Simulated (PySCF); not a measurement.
**Geometry relaxation, with input and output: AlO (charge +1)**

The run: geometry relaxation of AlO (oxoaluminum), charge +1. Method and program: HF/6-31G*, RHF (PySCF 2.14.0).

The atoms were displaced at random from an optimised geometry. The geometry is that of the parent species in another charge or spin state. Figures and captions count atoms from 1; the log counts them from 0 in places.

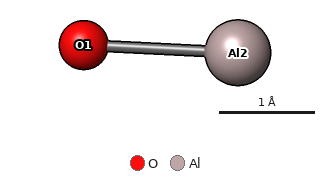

Figure 1. The structure as given in the input (ball-and-stick view, seen at a tilt; atoms are numbered from 1 in the order of the input). Sticks mark near contacts.

Input (job.py):
```python
from pyscf import gto, scf, symm
from pyscf.hessian import thermo
from pyscf.geomopt.geometric_solver import kernel as optimise

system = gto.M(
    atom='O 0.027850 0.015582 -0.027379; Al -0.019036 0.005708 1.609657',
    max_memory=1860,
    spin=0,
    basis='6-31g*',
    verbose=3,
    charge=1,
)

hf = scf.RHF(system)
hf.conv_tol = 1e-10
hf = hf.newton()
converged, mol_eq = optimise(hf, maxsteps=80)
print('converged:', converged)
print(mol_eq.tostring())

hf.reset(mol_eq)
system = mol_eq
hf.kernel()
energy = hf.e_tot
print('E = %.10f Eh' % energy)
hess = hf.Hessian().kernel()
modes = thermo.harmonic_analysis(system, hess)
thermo.dump_normal_mode(system, modes)
symm.geom.TOLERANCE = 1e-3  # for the symmetry number
th = thermo.thermo(hf, modes['freq_au'], 298.15, 101325)
thermo.dump_thermo(system, th)
```

Machine: 1 thread of Arm Neoverse V2, 24 GiB of memory available, shared host.

Run as:
```bash
OMP_NUM_THREADS=1 python job.py
```

Log:
```
#|     Arguments passed to driver run_optimizer():      |#
customengine              <pyscf.geomopt.geometric_solver.PySCFEngine object>
maxiter                   80
----------------------------------------------------------
Custom engine selected.
Bonds will be generated from interatomic distances less than 1.20 times sum of covalent radii
6 internal coordinates being used (instead of 6 Cartesians)
Internal coordinate system (atoms numbered from 1):
Distance 1-2
Translation-X 1-2
Translation-Y 1-2
Translation-Z 1-2
Rotation-A 1-2
Rotation-B 1-2
Rotation-C 1-2
<class 'geometric.internal.Distance'> : 1
<class 'geometric.internal.TranslationX'> : 1
<class 'geometric.internal.TranslationY'> : 1
<class 'geometric.internal.TranslationZ'> : 1
<class 'geometric.internal.RotationA'> : 1
<class 'geometric.internal.RotationB'> : 1
<class 'geometric.internal.RotationC'> : 1
> ===== Optimization Info: ====
> Job type: Energy minimization
> Maximum number of optimization cycles: 80
> Initial / maximum trust radius (Angstrom): 0.100 / 0.300
> Convergence Criteria:
> Will converge when all 5 criteria are reached:
>  |Delta-E| < 1.00e-06
>  RMS-Grad  < 3.00e-04
>  Max-Grad  < 4.50e-04
>  RMS-Disp  < 1.20e-03
>  Max-Disp  < 1.80e-03
> === End Optimization Info ===

Geometry optimization cycle 1
Cartesian coordinates (Angstrom)
 Atom        New coordinates             dX        dY        dZ
   O   0.027850   0.015582  -0.027379    0.000000  0.000000  0.000000
  Al  -0.019036   0.005708   1.609657    0.000000  0.000000  0.000000

WARN: Mole.unit (angstrom) is changed to Bohr

converged SCF energy = -316.334799004595
--------------- SecondOrderRHF_Scanner gradients ---------------
         x                y                z
0 O     0.0000654802     0.0000137899    -0.0022862564
1 Al    -0.0000654802    -0.0000137899     0.0022862564
----------------------------------------------
cycle 1: E = -316.334799005  dE = -316.335  norm(grad) = 0.00323464
Step    0 : Gradient = 2.287e-03/2.287e-03 (rms/max) Energy = -316.3347990046
Hessian Eigenvalues: 5.00000e-02 5.00000e-02 5.00000e-02 ... 5.00000e-02 5.00000e-02 4.45622e-01

Geometry optimization cycle 2
Cartesian coordinates (Angstrom)
 Atom        New coordinates             dX        dY        dZ
   O   0.027811   0.015574  -0.026022   -0.000039 -0.000008  0.001357
  Al  -0.018997   0.005716   1.608300    0.000039  0.000008 -0.001357
converged SCF energy = -316.334807683863
--------------- SecondOrderRHF_Scanner gradients ---------------
         x                y                z
0 O     0.0000311876     0.0000065680    -0.0010889223
1 Al    -0.0000311876    -0.0000065680     0.0010889223
----------------------------------------------
cycle 2: E = -316.334807684  dE = -8.67927e-06  norm(grad) = 0.00154063
Step    1 : Displace = 1.358e-03/1.358e-03 (rms/max) Trust = 1.000e-01 (=) Grad = 1.089e-03/1.089e-03 (rms/max) E (change) = -316.3348076839 (-8.679e-06) Quality = 1.479
Hessian Eigenvalues: 5.00000e-02 5.00000e-02 5.00000e-02 ... 5.00000e-02 5.00000e-02 2.33377e-01

Geometry optimization cycle 3
Cartesian coordinates (Angstrom)
 Atom        New coordinates             dX        dY        dZ
   O   0.027776   0.015566  -0.024787   -0.000035 -0.000007  0.001235
  Al  -0.018962   0.005724   1.607065    0.000035  0.000007 -0.001235
converged SCF energy = -316.334810175419
--------------- SecondOrderRHF_Scanner gradients ---------------
         x                y                z
0 O    -0.0000007449    -0.0000001569     0.0000260072
1 Al     0.0000007449     0.0000001569    -0.0000260072
----------------------------------------------
cycle 3: E = -316.334810175  dE = -2.49156e-06  norm(grad) = 3.67955e-05
Step    2 : Displace = 1.235e-03/1.235e-03 (rms/max) Trust = 1.414e-01 (+) Grad = 2.602e-05/2.602e-05 (rms/max) E (change) = -316.3348101754 (-2.492e-06) Quality = 0.980
Hessian Eigenvalues: 5.00000e-02 5.00000e-02 5.00000e-02 ... 5.00000e-02 5.00000e-02 2.38950e-01

Geometry optimization cycle 4
Cartesian coordinates (Angstrom)
 Atom        New coordinates             dX        dY        dZ
   O   0.027777   0.015567  -0.024816    0.000001  0.000000 -0.000029
  Al  -0.018963   0.005723   1.607094   -0.000001 -0.000000  0.000029
converged SCF energy = -316.334810176818
--------------- SecondOrderRHF_Scanner gradients ---------------
         x                y                z
0 O     0.0000000069     0.0000000014    -0.0000002393
1 Al    -0.0000000069    -0.0000000014     0.0000002393
----------------------------------------------
cycle 4: E = -316.334810177  dE = -1.39812e-09  norm(grad) = 3.38504e-07
```

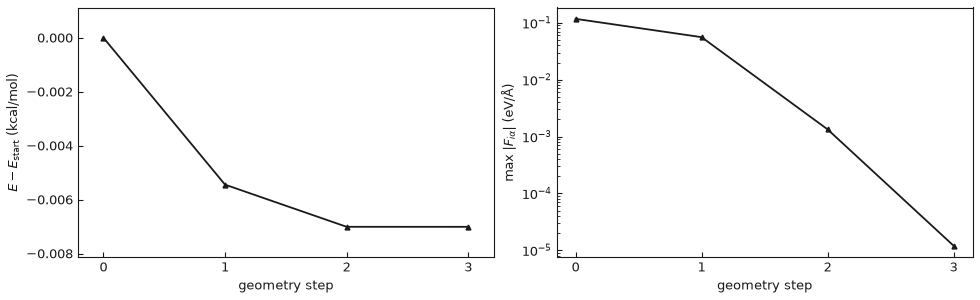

Figure 2. Progress of the relaxation, step by step (steps are counted from 0). No atom moves by more than 0.005 Å after the best rigid fit. Among the contacts that change: O1–Al2 1.638 → 1.633 Å. After 3 geometry steps the energy has fallen by 0.01 kcal/mol. The largest force component goes from 0.12 to under 0.0001 eV/Å. (Atoms are counted from 1 in the order of the input.)

```
Step    3 : Displace = 2.881e-05/2.881e-05 (rms/max) Trust = 2.000e-01 (+) Grad = 2.394e-07/2.394e-07 (rms/max) E (change) = -316.3348101768 (-1.398e-09) Quality = 0.987
Hessian Eigenvalues: 5.00000e-02 5.00000e-02 5.00000e-02 ... 5.00000e-02 5.00000e-02 2.38950e-01
Converged! =D

converged: True
O           0.02777659        0.01556654       -0.02481578
Al         -0.01896259        0.00572346        1.60709378
converged SCF energy = -316.334810176817
E = -316.3348101768 Eh
Mode                                 0
Irrep
Freq [cm^-1]                      797.0644
Reduced mass [au]                  18.8560
Force const [Dyne/A]                7.0581
Char temp [K]                    1146.7983
Normal mode                   x     y     z
       0   O                 0.01  0.00 -0.20
       1  Al                -0.00 -0.00  0.12
temperature 298.1500 [K]
pressure 101325.00 [Pa]
Rotational constants [GHz] inf 18.87841 18.87841
Symmetry number 1
Zero-point energy (ZPE) 0.00182 [Eh]   4767.504 [J/mol]
                           tot       elec      trans        rot        vib
Entropy [J/mol/K]       213.034      0.000    155.649     56.507      0.877
Cv [J/mol/K]             23.529      0.000     12.472      8.314      2.743
Cp [J/mol/K]             31.844      0.000     20.786      8.314      2.743
Internal energy [J/mol]                      3718.434   2478.956   4975.586
Internal energy [Eh]   -316.33055  -316.33481
Enthalpy [J/mol]                             6197.391   2478.956   4975.586
Enthalpy [Eh]          -316.32961
Gibbs free energy [J/mol]                  -40209.268 -14368.747   4713.988
Gibbs free energy [Eh] -316.35380
```

Trajectory as extended XYZ (Å, eV, eV/Å), 4 frames, from step=0 to step=3:
```
2
Properties=species:S:1:pos:R:3:forces:R:3 step=0 energy=-8607.90840
O     0.0278    0.0156   -0.0274   -0.0034  -0.0007   0.1176
Al   -0.0190    0.0057    1.6097    0.0034   0.0007  -0.1176
2
Properties=species:S:1:pos:R:3:forces:R:3 step=1 energy=-8607.90863
O     0.0278    0.0156   -0.0260   -0.0016  -0.0003   0.0560
Al   -0.0190    0.0057    1.6083    0.0016   0.0003  -0.0560
2
Properties=species:S:1:pos:R:3:forces:R:3 step=2 energy=-8607.90870
O     0.0278    0.0156   -0.0248    0.0000   0.0000  -0.0013
Al   -0.0190    0.0057    1.6071    0.0000   0.0000   0.0013
2
Properties=species:S:1:pos:R:3:forces:R:3 step=3 energy=-8607.90870
O     0.0278    0.0156   -0.0248    0.0000   0.0000   0.0000
Al   -0.0190    0.0057    1.6071    0.0000   0.0000   0.0000
```

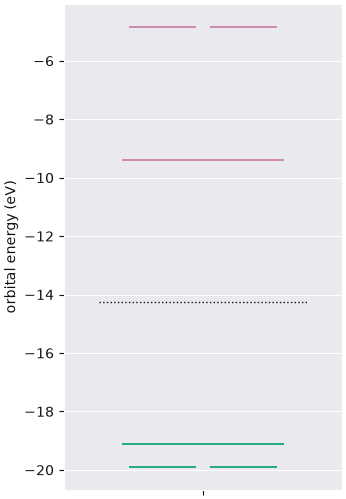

Figure 3. Orbital energies near the frontier; the dotted line parts filled from empty levels, and levels within 0.02 eV of each other stand side by side. Highest filled −19.11 eV, lowest empty −9.41 eV, 9.70 eV apart.

Results in brief:

| quantity | value |
| --- | --- |
| outcome | converged |
| total energy | −316.334810 hartree |
| basis functions | 32 |
| HOMO | −19.11 eV |
| LUMO | −9.41 eV |
| zero-point energy | 0.001816 hartree |
| wavenumbers, lowest and highest | 797 cm⁻¹ |
| wall time | 4.2 s |
| peak memory | 0.13 GiB |

The record of the run, not the program, notes: dipole of an ion depends on the origin.
